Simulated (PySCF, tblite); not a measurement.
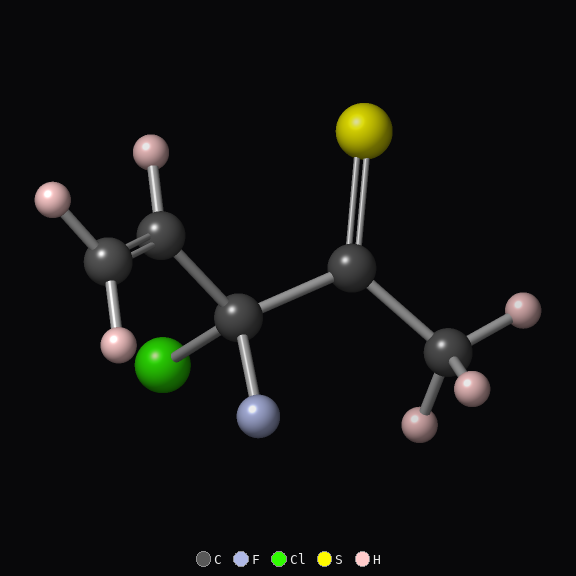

The picture shows a molecular structure as a ball-and-stick model. Double and triple bonds are drawn as two and three sticks.

The computed structure is the end point of a GFN2-xTB optimisation. A GFN2-xTB frequency run at this geometry shows a minimum.

Question: Count the atoms of each element.

Answer: C5H6ClFS, 14 atoms: 5 carbon, 6 hydrogen, 1 chlorine, 1 fluorine and 1 sulfur.

Question: How many bonds of each kind are drawn?

Answer: 6 C–H, 4 C–C, 1 C–F, 1 C–Cl, 1 C–S.

Question: Does it have rings?

Answer: It has no ring.

The parts below concern this one geometry. Atoms keep their numbers from picture to picture.

**Shape**

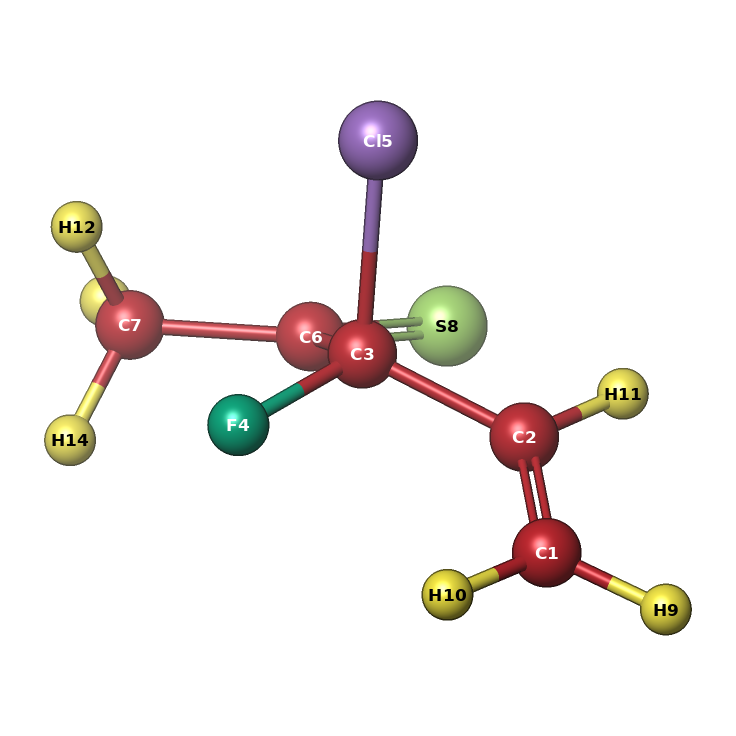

C6 lies behind C3. The molecule seen a little off the C3–C6 bond, C3 in front. Depth is shown by fading: the farther an atom, the more it takes the colour of the background. A GFN2-xTB frequency run at this geometry shows a minimum.

Question: What is the torsion angle Cl5–C3–C6–S8? The sign is positive where the front bond must turn clockwise to cover the back bond.

Answer: 91°, about perpendicular.

**Quadrupole coupling**

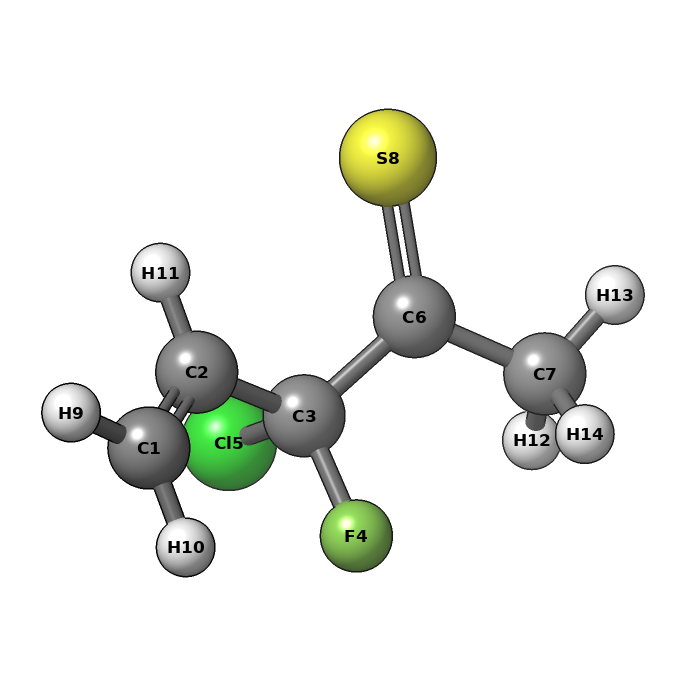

A GFN2-xTB frequency run at this geometry shows a minimum. Electric field gradients from the ground-state density, PBE0/pcSseg-1 (PySCF 2.14.0), non-relativistic apart from any core potentials.

Give the largest field-gradient component, the quadrupole coupling constant and the asymmetry for 35Cl at Cl5 (Q = −81.7 mb), 33S at S8 (Q = −67.81 mb).

```
atom  V_zz (a.u.)  e²qQ/h (MHz)     η
 Cl5        3.956         −75.9  0.01
  S8       −3.040          48.4  0.25
```

**NMR shielding**

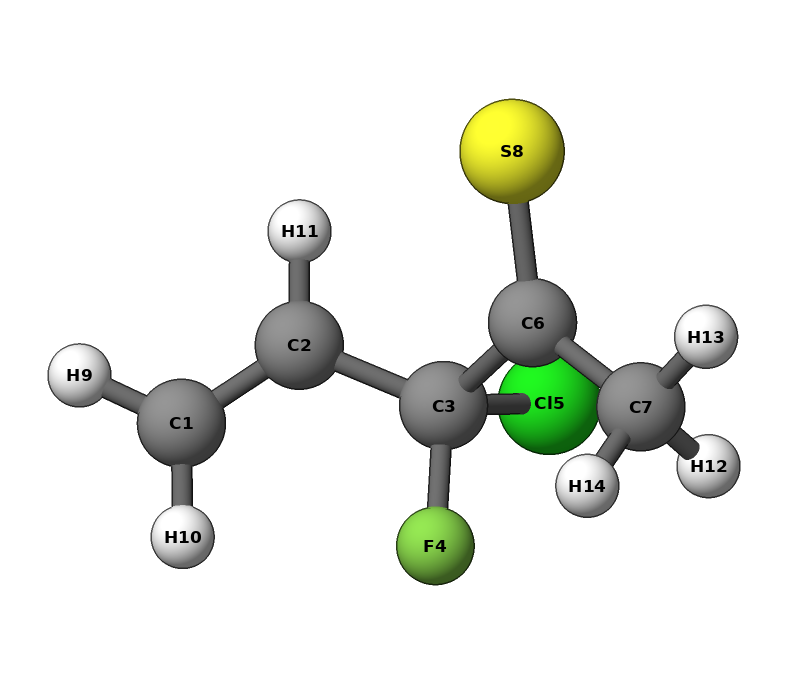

A GFN2-xTB frequency run at this geometry shows a minimum. Properties computed with GIAO PBE0/pcSseg-1 NMR shielding, non-relativistic, gas phase (PySCF 2.14.0). Principal shieldings σ11 ≤ σ22 ≤ σ33, span Ω = σ33 − σ11, skew κ = 3(σiso − σ22)/Ω.

Question: Which C atom has the most anisotropic shielding?

Answer: C6, with a span of 381 ppm.

Give the shielding tensors of the C atoms.

```tsv
atom	σ11	σ22	σ33	σiso	Ω	κ
C1	−45.9	59.4	177.3	63.6	223.2	0.06
C2	−73.9	58.3	143.5	42.7	217.4	−0.22
C3	41.4	69.0	109.5	73.3	68.1	0.19
C6	−254.7	−110.2	126.4	−79.5	381.2	0.24
C7	121.9	137.4	180.7	146.7	58.8	0.47
```

Shieldings and span in ppm.

**Bond orders**

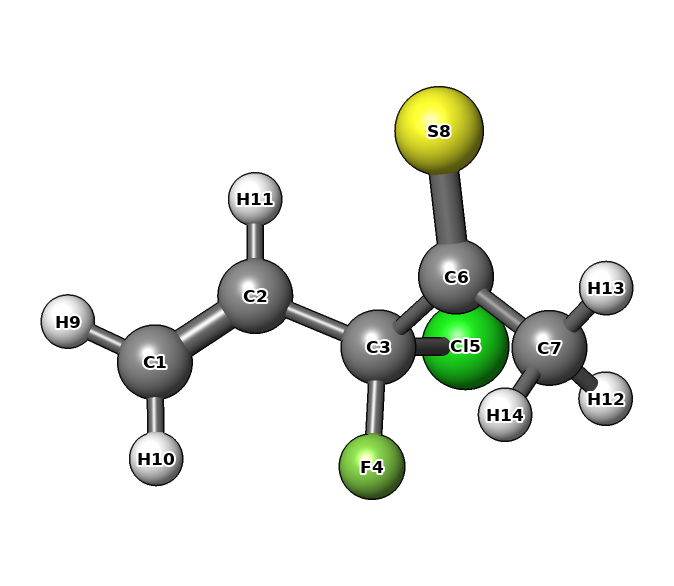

The thickness of each stick grows with its Mayer bond order. A GFN2-xTB frequency run at this geometry shows a minimum. Method: PBE0/pcSseg-1 (PySCF 2.14.0).

List the Mayer bond orders of C1–C2, C1–H9, C1–H10, C2–C3, C2–H11, C3–F4, C3–Cl5, C3–C6, C6–C7, C6–S8, C7–H12, C7–H13, C7–H14.

```tsv
bond	Mayer order	length (Å)
C1–C2	1.97	1.320
C1–H9	0.95	1.076
C1–H10	0.95	1.077
C2–C3	0.98	1.491
C2–H11	0.93	1.079
C3–F4	0.94	1.364
C3–Cl5	1.05	1.833
C3–C6	0.87	1.507
C6–C7	1.02	1.483
C6–S8	1.93	1.620
C7–H12	0.93	1.091
C7–H13	0.95	1.086
C7–H14	0.93	1.091
```

Wall-clock with 14 atoms in the input: PBE0/pcSseg-1 NMR shielding in PySCF, 45 s, on one thread of Intel Xeon at 2.7 GHz. The hosts were shared with other jobs, which can slow a run.
